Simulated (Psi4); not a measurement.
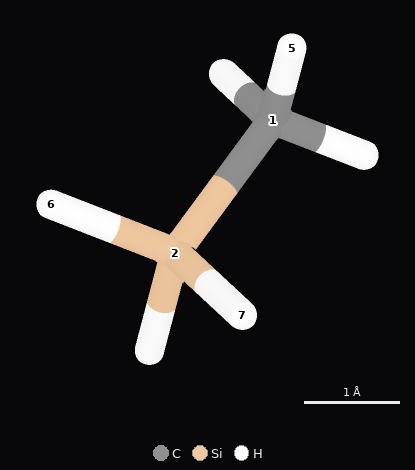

The structure as given in the input (stick view, seen at an oblique angle; atoms are numbered from 1 in the order of the input).

## CH₆Si (charge +1): energy and gradient calculation

- system: CH₆Si, charge +1, multiplicity 2
- method: PBE0/def2-TZVP, UKS (Psi4 1.11)

The geometry is that of the parent species in another charge or spin state. The geometry comes from this level: PBE0-D4/def2-TZVP.

## Input file (run.py)
```python
import psi4

psi4.set_memory('2200 MB')
psi4.set_num_threads(1)
psi4.core.set_output_file('output.dat', False)

molecule = psi4.geometry("""
1 2
C     -0.34298529     0.45304294    -1.77690947
Si     0.30692932    -0.40544074     1.59020453
H     -2.34414857     0.21261309    -2.22152424
H      0.74732999    -0.73967660    -3.06097838
H      0.16365028     2.42021004    -2.14268486
H     -1.18100324     1.22117882     3.33610360
H      3.03406868    -0.07560794     2.19183664
H     -0.38382227    -3.08631960     2.08395218
units au
symmetry c1
no_reorient
no_com
""")

options = {'basis': 'def2-TZVP', 'reference': 'uks', 'puream': True, 'e_convergence': 1e-09, 'd_convergence': 1e-06, 'scf_type': 'pk', 'dft_radial_points': 99, 'dft_spherical_points': 590, 'maxiter': 150, 'level_shift': 0.3, 'level_shift_cutoff': 1e-09}
psi4.set_options(options)

e = psi4.gradient("pbe0")
print('gradient / Eh bohr^-1')
print(e.np.round(6))
```

Launch command:
```bash
python run.py
```

## Log
```
gradient() will perform analytic gradient computation.

   => Loading Basis Set <=

    Name: DEF2-TZVP
    Role: ORBITAL
    Keyword: BASIS

         ---------------------------------------------------------
                                   SCF
                              UKS Reference
                        1 Threads,   2098 MiB Core
         ---------------------------------------------------------

  ==> Geometry <==

    Molecular point group: c1
    Full point group: C1

    Geometry (in Bohr), charge = 1, multiplicity = 2:

       Center              X                  Y                   Z               Mass
    ------------   -----------------  -----------------  -----------------  -----------------
         C           -0.342985290000     0.453042940000    -1.776909470000    12.000000000000
         SI           0.306929320000    -0.405440740000     1.590204530000    27.976926534650
         H           -2.344148570000     0.212613090000    -2.221524240000     1.007825032230
         H            0.747329990000    -0.739676600000    -3.060978380000     1.007825032230
         H            0.163650280000     2.420210040000    -2.142684860000     1.007825032230
         H           -1.181003240000     1.221178820000     3.336103600000     1.007825032230
         H            3.034068680000    -0.075607940000     2.191836640000     1.007825032230
         H           -0.383822270000    -3.086319600000     2.083952180000     1.007825032230

  Running in c1 symmetry.

  Rotational constants: A =      1.87092  B =      0.33876  C =      0.33876 [cm^-1]
  Rotational constants: A =  56088.73718  B =  10155.89383  C =  10155.88838 [MHz]
  Nuclear repulsion =   62.848656056025746

  Charge       = 1
  Multiplicity = 2
  Electrons    = 25
  Nalpha       = 13
  Nbeta        = 12

  ==> Algorithm <==

  SCF Algorithm Type is PK.
  DIIS enabled.
  MOM disabled.
  Fractional occupation disabled.
  Guess Type is SAD.
  Energy threshold   = 1.00e-09
  Density threshold  = 1.00e-06
  Integral threshold = 1.00e-12

  ==> Primary Basis <==

  Basis Set: DEF2-TZVP
    Blend: DEF2-TZVP
    Number of shells: 48
    Number of basis functions: 104
    Number of Cartesian functions: 114
    Spherical Harmonics?: true
    Max angular momentum: 3

  ==> DFT Potential <==

   => LibXC <=

    Version 7.1.2

   => Composite Functional: PBE0 <=

    PBE0 Hyb-GGA Exchange-Correlation Functional

    Deriv               =              1
    GGA                 =           TRUE
    Meta                =          FALSE

    Exchange Hybrid     =           TRUE
    MP2 Hybrid          =          FALSE

   => Exchange Functionals <=

    0.7500   Perdew, Burke & Ernzerhof

   => Exact (HF) Exchange <=

    0.2500               HF

   => Correlation Functionals <=

    1.0000   Perdew, Burke & Ernzerhof

   => LibXC Density Thresholds  <==

    XC_HYB_GGA_XC_PBEH:  1.00E-15

   => Molecular Quadrature <=

    Radial Scheme          =       TREUTLER
    Pruning Scheme         =           NONE
    Nuclear Scheme         =       TREUTLER

    Blocking Scheme        =         OCTREE
    BS radius alpha        =              1
    Pruning alpha          =              1
    Radial Points          =             99
    Spherical Points       =            590
    Total Points           =         445459
    Total Blocks           =           3232
    Max Points             =            256
    Max Functions          =            104
    Weights Tolerance      =       1.00E-15

  ==> Integral Setup <==

  Using in-core PK algorithm.
   Calculation information:
      Number of atoms:                   8
      Number of AO shells:              48
      Number of primitives:             83
      Number of atomic orbitals:       114
      Number of basis functions:       104

      Integral cutoff                 1.00e-12
      Number of threads:                 1

  Performing in-core PK
  Using 29817060 doubles for integral storage.
  We computed 670769 shell quartets total.
  Whereas there are 692076 unique shell quartets.

  ==> DiskJK: Disk-Based J/K Matrices <==

    J tasked:                  Yes
    K tasked:                  Yes
    wK tasked:                  No
    Memory [MiB]:              892
    Schwarz Cutoff:          1E-12

  Cached 50.0% of DFT collocation blocks in 0.573 [GiB].

  Minimum eigenvalue in the overlap matrix is 1.2592519017E-03.
  Reciprocal condition number of the overlap matrix is 1.8030986967E-04.
    Using symmetric orthogonalization.

  ==> Pre-Iterations <==

  SCF Guess: Superposition of Atomic Densities via on-the-fly atomic UHF (no occupation information).

   -------------------------
    Irrep   Nso     Nmo
   -------------------------
     A        104     104
   -------------------------
    Total     104     104
   -------------------------

  ==> Iterations <==

                        Total Energy        Delta E     RMS |[F,P]|

   @UKS iter SAD:  -330.51609242794092   -3.30516e+02   0.00000e+00
   @UKS iter   1:  -330.39007331052744    1.26019e-01   6.64253e-03 ADIIS/DIIS/SHIFT
   @UKS iter   2:  -330.53608360935618   -1.46010e-01   3.92599e-03 ADIIS/DIIS/SHIFT
   @UKS iter   3:  -330.61059976946240   -7.45162e-02   9.99601e-04 ADIIS/DIIS/SHIFT
   @UKS iter   4:  -330.61669539057471   -6.09562e-03   2.15461e-04 ADIIS/DIIS/SHIFT
   @UKS iter   5:  -330.61717910632893   -4.83716e-04   7.00805e-05 DIIS/SHIFT
   @UKS iter   6:  -330.61732782194508   -1.48716e-04   4.91405e-05 DIIS/SHIFT
   @UKS iter   7:  -330.61745060367360   -1.22782e-04   4.58734e-05 DIIS/SHIFT
   @UKS iter   8:  -330.61755411059471   -1.03507e-04   4.81813e-05 DIIS/SHIFT
   @UKS iter   9:  -330.61761217122540   -5.80606e-05   5.91035e-05 DIIS/SHIFT
[... 36 lines of further cycles ...]
   @UKS iter  46:  -330.61621675192674   -1.13641e-07   4.46419e-06 DIIS/SHIFT
   @UKS iter  47:  -330.61621678085010   -2.89234e-08   3.60406e-06 DIIS/SHIFT
   @UKS iter  48:  -330.61621679158156   -1.07315e-08   2.97031e-06 DIIS/SHIFT
   @UKS iter  49:  -330.61621679486933   -3.28777e-09   2.49782e-06 DIIS/SHIFT
   @UKS iter  50:  -330.61621680316603   -8.29669e-09   2.00156e-06 DIIS/SHIFT
   @UKS iter  51:  -330.61621680849612   -5.33009e-09   1.60206e-06 DIIS/SHIFT
   @UKS iter  52:  -330.61621681327182   -4.77570e-09   1.25944e-06 DIIS/SHIFT
   @UKS iter  53:  -330.61621681467432   -1.40250e-09   1.04038e-06 DIIS/SHIFT
   @UKS iter  54:  -330.61621681612553   -1.45121e-09   8.58551e-07 DIIS/SHIFT
   @UKS iter  55:  -330.61621681593806    1.87470e-10   7.60488e-07 DIIS/SHIFT
  Energy and wave function converged.

  ==> Post-Iterations <==

   Electrons on quadrature grid:
      Nalpha   =   13.0000001650 ; deviation = 1.650e-07
      Nbeta    =   12.0000001865 ; deviation = 1.865e-07
      Ntotal   =   25.0000003515 ; deviation = 3.515e-07

   @Spin Contamination Metric:   8.071387378E-03
   @S^2 Expected:                7.500000000E-01
   @S^2 Observed:                7.580713874E-01
   @S   Expected:                5.000000000E-01
   @S   Observed:                5.000000000E-01

    Orbital Energies [Eh]
    ---------------------

    Alpha Occupied:

       1A    -66.516087     2A    -10.441326     3A     -5.598413
       4A     -3.937735     5A     -3.929429     6A     -3.928739
       7A     -0.957068     8A     -0.828666     9A     -0.686271
      10A     -0.649016    11A     -0.642766    12A     -0.594545
      13A     -0.578782

    Alpha Virtual:

      14A      0.106248    15A      0.118503    16A      0.123082
      17A      0.158946    18A      0.205037    19A      0.210658
      20A      0.212878    21A      0.264772    22A      0.283102
      23A      0.297823    24A      0.307289    25A      0.316327
      26A      0.345034    27A      0.388013    28A      0.392382
      29A      0.420044    30A      0.433387    31A      0.436902
      32A      0.533967    33A      0.540337    34A      0.571828
      35A      0.580092    36A      0.626777    37A      0.642340
      38A      0.655332    39A      0.711829    40A      0.811731
      41A      0.822425    42A      0.919892    43A      0.974609
      44A      0.984532    45A      1.001209    46A      1.063062
      47A      1.068495    48A      1.088664    49A      1.100654
      50A      1.146012    51A      1.154960    52A      1.170181
      53A      1.222322    54A      1.350953    55A      1.386525
      56A      1.401380    57A      1.435991    58A      1.443343
      59A      1.592252    60A      1.619849    61A      1.642722
      62A      1.663657    63A      1.672054    64A      1.864706
      65A      1.891732    66A      1.921061    67A      1.939838
      68A      1.968963    69A      1.980639    70A      2.050069
      71A      2.061265    72A      2.077971    73A      2.132158
      74A      2.292357    75A      2.372934    76A      2.421286
      77A      2.437217    78A      2.453611    79A      2.497997
      80A      2.551904    81A      2.557767    82A      2.646677
      83A      2.675359    84A      2.677222    85A      2.845615
      86A      2.899254    87A      2.964708    88A      3.193492
      89A      3.195088    90A      3.360664    91A      3.404760
      92A      3.408862    93A      3.414580    94A      3.635034
      95A      3.649611    96A      3.655532    97A      4.319582
      98A      4.330483    99A      4.464534   100A      6.221040
     101A      6.236162   102A      6.499856   103A     11.123965
     104A     22.301534

    Beta Occupied:

       1A    -66.515164     2A    -10.439901     3A     -5.597452
       4A     -3.932825     5A     -3.929344     6A     -3.928435
       7A     -0.946951     8A     -0.779138     9A     -0.643716
      10A     -0.637741    11A     -0.578217    12A     -0.572077

    Beta Virtual:

      13A     -0.220766    14A      0.114048    15A      0.133501
      16A      0.144548    17A      0.172416    18A      0.213034
      19A      0.215660    20A      0.216140    21A      0.282396
      22A      0.284980    23A      0.310634    24A      0.311902
      25A      0.319831    26A      0.353762    27A      0.394807
      28A      0.395033    29A      0.438509    30A      0.440478
      31A      0.445126    32A      0.539054    33A      0.543172
      34A      0.581171    35A      0.581668    36A      0.645076
      37A      0.657559    38A      0.662701    39A      0.716525
      40A      0.826051    41A      0.827670    42A      0.949418
      43A      0.978942    44A      1.000268    45A      1.004693
      46A      1.075107    47A      1.075412    48A      1.100826
      49A      1.104920    50A      1.164171    51A      1.166175
      52A      1.178380    53A      1.229422    54A      1.355413
      55A      1.398176    56A      1.401023    57A      1.448261
      58A      1.449995    59A      1.595074    60A      1.627899
      61A      1.649669    62A      1.673563    63A      1.675688
      64A      1.922004    65A      1.934160    66A      1.947287
      67A      1.964065    68A      1.978043    69A      1.993121
      70A      2.074819    71A      2.076766    72A      2.084764
      73A      2.138604    74A      2.326152    75A      2.414737
      76A      2.432236    77A      2.452326    78A      2.463254
      79A      2.508369    80A      2.561947    81A      2.563353
      82A      2.674876    83A      2.679618    84A      2.706059
      85A      2.888451    86A      2.911586    87A      2.970105
      88A      3.199419    89A      3.199485    90A      3.365511
      91A      3.411913    92A      3.414666    93A      3.414915
      94A      3.638180    95A      3.656914    96A      3.657311
      97A      4.328963    98A      4.333888    99A      4.469341
     100A      6.231133   101A      6.236626   102A      6.500919
     103A     11.127209   104A     22.303047

    Final Occupation by Irrep:
              A
    DOCC [    12 ]
    SOCC [     1 ]
    NA   [    13 ]
    NB   [    12 ]

  @UKS Final Energy:  -330.61621681593806

   => Energetics <=

    Nuclear Repulsion Energy =             62.8486560560257459
    One-Electron Energy =                -574.0633921385797294
    Two-Electron Energy =                 201.8383527483127580
    DFT Exchange-Correlation Energy =     -21.2398334816967669
    Empirical Dispersion Energy =           0.0000000000000000
    VV10 Nonlocal Energy =                  0.0000000000000000
    Total Energy =                       -330.6162168159380599

  UHF NO Occupations:
  HONO-2 :   11  A 1.9994354
  HONO-1 :   12  A 1.9969323
  HONO-0 :   13  A 1.0000000
  LUNO+0 :   14  A 0.0030677
  LUNO+1 :   15  A 0.0005646
  LUNO+2 :   16  A 0.0003471
  LUNO+3 :   17  A 0.0000316

Computation Completed

Properties will be evaluated at   0.000000,   0.000000,   0.000000 [a0]

Properties computed using the SCF density matrix

 Multipole Moments:

 ------------------------------------------------------------------------------------
     Multipole            Electronic (a.u.)      Nuclear  (a.u.)        Total (a.u.)
 ------------------------------------------------------------------------------------

 L = 1.  Multiply by 2.5417464519 to convert [e a0] to [Debye]
 Dipole X            :         -1.7094993            2.2751736            0.5656743
 Dipole Y            :          2.8781574           -3.0055149           -0.1273575
 Dipole Z            :        -10.9646026           11.7881115            0.8235090
 Magnitude           :                                                    1.0071616

 ------------------------------------------------------------------------------------

	total time  =         92 seconds =       1.53 minutes

         ------------------------------------------------------------
                                   SCF GRAD
         ------------------------------------------------------------

  ==> Geometry <==

    Molecular point group: c1
    Full point group: C1

    Geometry (in Bohr), charge = 1, multiplicity = 2:

       Center              X                  Y                   Z               Mass
    ------------   -----------------  -----------------  -----------------  -----------------
         C           -0.342985290000     0.453042940000    -1.776909470000    12.000000000000
         SI           0.306929320000    -0.405440740000     1.590204530000    27.976926534650
         H           -2.344148570000     0.212613090000    -2.221524240000     1.007825032230
         H            0.747329990000    -0.739676600000    -3.060978380000     1.007825032230
         H            0.163650280000     2.420210040000    -2.142684860000     1.007825032230
         H           -1.181003240000     1.221178820000     3.336103600000     1.007825032230
         H            3.034068680000    -0.075607940000     2.191836640000     1.007825032230
         H           -0.383822270000    -3.086319600000     2.083952180000     1.007825032230

  Nuclear repulsion =   62.848656056025746

  ==> Basis Set <==

  Basis Set: DEF2-TZVP
    Blend: DEF2-TZVP
    Number of shells: 48
    Number of basis functions: 104
    Number of Cartesian functions: 114
    Spherical Harmonics?: true
    Max angular momentum: 3

  ==> DirectJKGrad: Integral-Direct SCF Gradients <==

    Gradient:                    1
    J tasked:                  Yes
    K tasked:                  Yes
    wK tasked:                  No
    Integrals threads:           1
    Schwarz Cutoff:          1E-12

  ==> DFT Potential <==

   => LibXC <=

    Version 7.1.2

   => Composite Functional: PBE0 <=

    PBE0 Hyb-GGA Exchange-Correlation Functional

    Deriv               =              1
    GGA                 =           TRUE
    Meta                =          FALSE

    Exchange Hybrid     =           TRUE
    MP2 Hybrid          =          FALSE

   => Exchange Functionals <=

    0.7500   Perdew, Burke & Ernzerhof

   => Exact (HF) Exchange <=

    0.2500               HF

   => Correlation Functionals <=

    1.0000   Perdew, Burke & Ernzerhof

   => LibXC Density Thresholds  <==

    XC_HYB_GGA_XC_PBEH:  1.00E-15

   => Molecular Quadrature <=

    Radial Scheme          =       TREUTLER
    Pruning Scheme         =           NONE
    Nuclear Scheme         =       TREUTLER

    Blocking Scheme        =         OCTREE
    BS radius alpha        =              1
    Pruning alpha          =              1
    Radial Points          =             99
    Spherical Points       =            590
    Total Points           =         445459
    Total Blocks           =           3232
    Max Points             =            256
    Max Functions          =            104
    Weights Tolerance      =       1.00E-15

  -Total Gradient:
     Atom            X                  Y                   Z
    ------   -----------------  -----------------  -----------------
       1       -0.043768655139    -0.002966055958    -0.019067676876
       2        0.086751026615     0.005342860803     0.041065771602
       3        0.015406903572     0.003510086195    -0.001692272135
       4        0.003984081661     0.003127138912     0.004052824171
       5        0.005025567288    -0.003077191244     0.002121937255
       6       -0.011368296026    -0.010739904884    -0.009718313046
       7       -0.041068217074    -0.004155306035    -0.013165475075
       8       -0.014962382572     0.008958385262    -0.003596990202

	total time  =          6 seconds =       0.10 minutes
```

## Standard output
```
gradient / Eh bohr^-1
[[-0.043769 -0.002966 -0.019068]
 [ 0.086751  0.005343  0.041066]
 [ 0.015407  0.00351  -0.001692]
 [ 0.003984  0.003127  0.004053]
 [ 0.005026 -0.003077  0.002122]
 [-0.011368 -0.01074  -0.009718]
 [-0.041068 -0.004155 -0.013165]
 [-0.014962  0.008958 -0.003597]]
```

## Summary

```csv
quantity,value
outcome,converged
total energy,−330.616217 hartree
basis functions,104
largest force,4.943 eV/Å
⟨S²⟩,0.758
hardware,"1 thread of Intel Xeon (Granite Rapids), 32 GiB of memory available, shared host"
wall time,100 s
peak memory,1.1 GiB
```

Further notes kept with the run: occupations held by overlap or a lasting level shift; may not be the lowest state.
